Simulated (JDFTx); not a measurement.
**Single-point calculation of Al**

- system: Al (1 atom in the cell)
- method: Kohn-Sham DFT of a periodic cell, PBEsol, PseudoDojo-SR-LDA-0.4.1-standard, no spin polarisation (JDFTx 1.7.0 (patched build))

The structure was built on a prototype by a generator; it need not be a known phase.

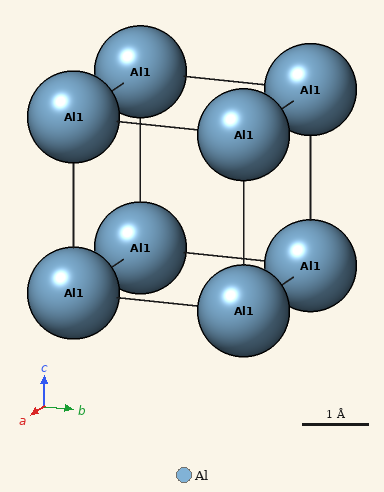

Figure 1. The structure (spheres-only view of the cell of the calculation, seen slightly off an axis; atoms are numbered from 1 in the order of the input). An atom can appear more than once, as a periodic image.

The input
```
lattice \
    2.7924864796     0.0000000000     0.0000000000 \
    0.0000000000     2.7924864796     0.0000000000 \
    0.0000000000     0.0000000000     2.7924864796
latt-scale 1.889726124626 1.889726124626 1.889726124626
coords-type Lattice
ion Al     0.0000000000     0.0000000000     0.0000000000 1

ion-species pseudo/Al.upf
elec-cutoff 25
elec-ex-corr gga-PBEsol
kpoint 0.5 0.5 0.5 1
kpoint-folding 5 5 5
elec-smearing Fermi 0.00036749322
elec-n-bands 14
electronic-SCF nIterations 100 energyDiffThreshold 1e-09
electronic-minimize nIterations 30 energyDiffThreshold 1e-7
converge-empty-states yes
forces-output-coords Cartesian

dump-name run.$VAR
dump End Ecomponents EigStats BandEigs Kpoints Forces Stress State ElecDensity Dtot KEdensity
```

Run as:
```bash
jdftx -c 1 -i Al.in -o Al.out
```

What the program printed
```
*************** JDFTx 1.7.0 (patched build) ***************

Input parsed successfully to the following command list (including defaults):
[... the input with its defaults ...]

---------- Setting up symmetries ----------

Found 48 point-group symmetries of the bravais lattice
Found 48 space-group symmetries with basis
Applied RMS atom displacement 0 bohrs to make symmetries exact.

---------- Initializing the Grid ----------
R =
[      5.27703            0            0  ]
[            0      5.27703            0  ]
[            0            0      5.27703  ]
unit cell volume = 146.95
G =
[    1.19067          0          0  ]
[          0    1.19067          0  ]
[          0          0    1.19067  ]
Minimum fftbox size, Smin = [  24  24  24  ]
Chosen fftbox size, S = [  24  24  24  ]

---------- Exchange Correlation functional ----------
Initalized PBEsol GGA exchange.
Initalized PBEsol GGA correlation.

---------- Setting up pseudopotentials ----------
Width of ionic core gaussian charges (only for fluid interactions / plotting) set to 0

Reading pseudopotential file 'pseudo/Al.upf':
  'Al' pseudopotential, 'SLA  PW   NOGX NOGC' functional
  WARNING: this pseudopotential is for another kind of functional than that of the calculation, 'gga-PBEsol'.
  Generated using ONCVPSP code by D. R. Hamann
  3 valence electrons, 2 orbitals, 6 projectors, 1001 radial grid points, with lMax = 2
    3S    l: 0   occupation:  2.0   eigenvalue: -0.287752
    3P    l: 1   occupation:  1.0   eigenvalue: -0.102308
  Core radius for overlap checks: 1.74 bohrs.

Initialized 1 species with 1 total atoms.

Folded 1 k-points by 5x5x5 to 125 k-points.

---------- Setting up k-points, bands, fillings ----------
Reduced to 10 k-points under symmetry.
Computing the number of bands and number of electrons
Calculating initial fillings.
nElectrons:   3.000000   nBands: 14   nStates: 10

----- Setting up reduced wavefunction bases (one per k-point) -----
average nbasis = 875.456 , ideal nbasis = 877.352

---------- Setting up ewald sum ----------
Optimum gaussian width for ewald sums = 2.105232 bohr.
Real space sum over 1331 unit cells with max indices [  5  5  5  ]
Reciprocal space sum over 1331 terms with max indices [  5  5  5  ]

---------- Allocating electronic variables ----------
Initializing wave functions:  linear combination of atomic orbitals
Note: number of bands (14) exceeds available atomic orbitals (4)
Al pseudo-atom occupations:   s ( 2 )  p ( 1 )
	FillingsUpdate:  mu: +0.191557544  nElectrons: 3.000000
LCAOMinimize: Iter:   0  F: -2.0882570948044763  |grad|_K:  3.192e-04  alpha:  1.000e+00
	FillingsUpdate:  mu: +0.191894408  nElectrons: 3.000000
LCAOMinimize: Iter:   1  F: -2.0883443659347014  |grad|_K:  4.387e-06  alpha:  8.743e-01  linmin: -2.622e-02  cgtest:  1.184e-01
LCAOMinimize: Encountered beta<0, resetting CG.
	FillingsUpdate:  mu: +0.191894917  nElectrons: 3.000000
LCAOMinimize: Iter:   2  F: -2.0883443850986199  |grad|_K:  1.751e-08  alpha:  1.016e+00  linmin: -1.183e-02  cgtest:  5.728e-02
LCAOMinimize: Encountered beta<0, resetting CG.
	FillingsUpdate:  mu: +0.191894916  nElectrons: 3.000000
LCAOMinimize: Iter:   3  F: -2.0883443850989845  |grad|_K:  5.453e-09  alpha:  6.913e-01  linmin: -9.556e-02  cgtest:  9.990e-01
LCAOMinimize: Encountered beta<0, resetting CG.
LCAOMinimize: Converged (|Delta F|<1.000000e-06 for 2 iters).

-------- Electronic minimization -----------
Will mix electronic density at each iteration.
	FillingsUpdate:  mu: +0.191894916  nElectrons: 3.000000
	FillingsUpdate:  mu: +0.183802192  nElectrons: 3.000000
SCF: Cycle:  0   F: -2.096271574973080   dF: -7.927e-03   |Residual|: 6.264e-03   |deigs|: 7.991e-01
	FillingsUpdate:  mu: +0.183984396  nElectrons: 3.000000
SCF: Cycle:  1   F: -2.096305475494099   dF: -3.390e-05   |Residual|: 3.613e-03   |deigs|: 1.587e-02
	FillingsUpdate:  mu: +0.184325612  nElectrons: 3.000000
SCF: Cycle:  2   F: -2.096307216441705   dF: -1.741e-06   |Residual|: 2.316e-04   |deigs|: 3.949e-03
	FillingsUpdate:  mu: +0.184344814  nElectrons: 3.000000
SCF: Cycle:  3   F: -2.096307322268777   dF: -1.058e-07   |Residual|: 9.473e-05   |deigs|: 3.406e-03
	FillingsUpdate:  mu: +0.184352515  nElectrons: 3.000000
SCF: Cycle:  4   F: -2.096307362287978   dF: -4.002e-08   |Residual|: 1.363e-05   |deigs|: 3.988e-03
	FillingsUpdate:  mu: +0.184352014  nElectrons: 3.000000
SCF: Cycle:  5   F: -2.096307364659498   dF: -2.372e-09   |Residual|: 7.336e-06   |deigs|: 3.091e-03
	FillingsUpdate:  mu: +0.184351814  nElectrons: 3.000000
SCF: Cycle:  6   F: -2.096307366019456   dF: -1.360e-09   |Residual|: 8.905e-07   |deigs|: 2.601e-03
	FillingsUpdate:  mu: +0.184351807  nElectrons: 3.000000
SCF: Cycle:  7   F: -2.096307366066744   dF: -4.729e-11   |Residual|: 3.985e-07   |deigs|: 1.199e-03
	FillingsUpdate:  mu: +0.184351790  nElectrons: 3.000000
SCF: Cycle:  8   F: -2.096307366099906   dF: -3.316e-11   |Residual|: 1.716e-07   |deigs|: 4.738e-04
SCF: Converged (|Delta E|<1.000000e-09 for 2 iters).

Setting wave functions to eigenvectors of Hamiltonian
Converging empty states (this may take a while):
EmptyStates: None of the convergence criteria satisfied.
|deigs|: 1.089e-03

# Stress tensor in Cartesian coordinates [Eh/a0^3]:
[  0.000179984            0            0  ]
[            0  0.000179984            0  ]
[            0            0  0.000179984  ]

# Ionic positions in lattice coordinates:
ion Al   0.000000000000000   0.000000000000000   0.000000000000000 1

# Forces in Cartesian coordinates:
force Al  -0.000000000000000  -0.000000000000000  -0.000000000000000 1

# Energy components:
   Eewald =       -2.4195101030850803
       EH =        0.0206947068837662
     Eloc =       -0.0884762159452434
      Enl =        0.4344759850882175
      Exc =       -1.0556244227425520
 Exc_core =        0.2466753199662476
       KE =        0.7655520938698503
-------------------------------------
     Etot =       -2.0962126359647941
       TS =        0.0000947301351116
-------------------------------------
        F =       -2.0963073660999059

IonicMinimize: Iter:   0  F: -2.096307366099906  |grad|_K:  0.000e+00
IonicMinimize: Converged (|grad|_K<1.000000e-04).

#--- Lowdin population analysis ---
# oxidation-state Al +0.024

Dumping 'run.eigStats' ...
	eMin: -0.138651 at state 0 ( [ +0.100000 +0.100000 +0.100000 ] spin 0 )
	HOMO: +0.163308 at state 5 ( [ +0.100000 +0.500000 +0.500000 ] spin 0 )
	mu  : +0.184352
	LUMO: +0.184507 at state 1 ( [ +0.100000 +0.100000 +0.300000 ] spin 0 )
	eMax: +1.626421 at state 9 ( [ +0.500000 +0.500000 +0.500000 ] spin 0 )
	HOMO-LUMO gap: +0.021199
	Optical gap  : +0.106385 at state 5 ( [ +0.100000 +0.500000 +0.500000 ] spin 0 )
WARNING: the last solve of the electrons (or of bands or displaced states from it) ended unconverged.
Done!
```

Summary

```json
{"quantity": "outcome", "value": "converged"}
{"quantity": "space group (tolerance 0.01 Å)", "value": "Pm-3m (221)"}
{"quantity": "electrons treated", "value": "3"}
{"quantity": "free energy", "value": "−57.0434 eV"}
{"quantity": "Fermi energy", "value": "5.016 eV"}
{"quantity": "gap on the k-point mesh", "value": "none (metallic)"}
{"quantity": "pressure", "value": "−5.30 GPa"}
{"quantity": "largest force (length of the vector)", "value": "under 0.001 eV/Å"}
{"quantity": "hardware", "value": "1 thread of Arm Neoverse V1, 24 GiB of memory available, shared host"}
{"quantity": "wall time", "value": "3.5 s"}
{"quantity": "peak memory", "value": "0.05 GiB"}
```

Settings chosen away from the usual ones: ecut_ha set to 25 (from 22.0); kshift set to true; width set to 0.01 (from 0.05). Notes on the run: WARNING: this pseudopotential is for another kind of functional than that of the calculation, 'gga-PBEsol'; WARNING: the last solve of the electrons (or of bands or displaced states from it) ended unconverged. Points of doubt noted for this run: coarse mesh. The cell is under a tension of 5.3 GPa at this level, so it is not at its equilibrium volume.
